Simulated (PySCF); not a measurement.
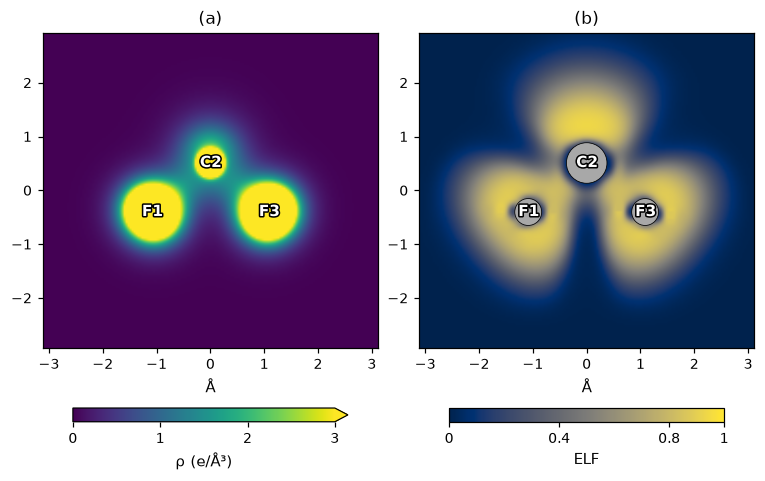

CF₃ (SMILES F[C-](F)F) (charge −1). (a) electron density; (b) ELF on the plane of atoms F1, C2 and F3. Grey discs cover the atomic cores in the ELF map.

Geometry: PBE0-D3(BJ)/ma-def2-SVP.

Level of theory: PySCF, DFT single point, gas phase, functional PBE0.

```xyz
4

F     1.0419   -0.6222   -0.5815
C     0.0329    0.0128    0.1855
F    -1.1168   -0.6293   -0.3386
F    -0.0471    1.2557   -0.4917
```

### Read the bonding off the picture.

- The plane passes through F and C nuclei.
- C–F (1.42 Å): ρ at the midpoint is about 1.9 e/Å³, with its minimum of 1.5 e/Å³ about 0.5 Å from C; the ELF peaks at about 0.80 between the atoms: a shared but strongly polarised pair.
- The ELF also peaks beside F1 and F3, away from the bonds: lone-pair regions.

Run time: the PySCF run behind this (4 atoms in its input) took 3 s of wall time on one thread of Arm Neoverse V1, with a peak memory of 0.48 GiB. The host was shared, so the time is rough.
